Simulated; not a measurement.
# Bands of 1T-GeCl₂ monolayer along high-symmetry lines in an electric field

1T-GeCl₂ monolayer; a = 3.889 Å in the plane. Computed with PBE (a plane-wave cutoff of 420 eV and 18 × 18 × 1 k-points). The field stands at right angles to the layer. Each panel has its zero at its own valence-band top.

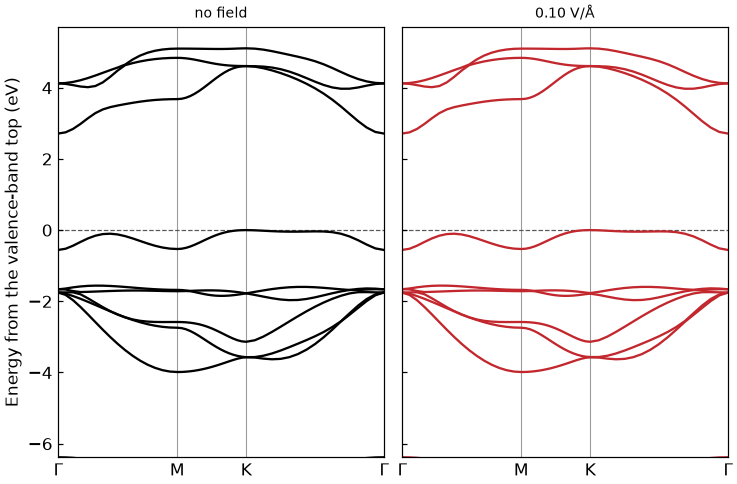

| field | gap on the path (eV) | smallest vertical gap (eV) | valence top | conduction bottom |
| --- | --- | --- | --- | --- |
| no field | 2.71 | 3.27 | K | Γ |
| 0.10 V/Å | 2.71 | 3.27 | K | Γ |

The gap on this path changes by less than 0.01 eV. PBE as a rule gives too small a gap, so the measured one is probably larger. The run leaves out spin–orbit coupling, which splits some of these bands by up to a few tenths of an eV.

Run times and hardware (PBE-D3(BJ), GeCl2, 3 atoms, k-mesh 18×18×1, cutoff 420 eV), all on 2 threads of Arm Neoverse V1, shared host:

| run | wall time |
| --- | --- |
| SCF, bands and DOS | 19 s |
| SCF and bands | 19 s |
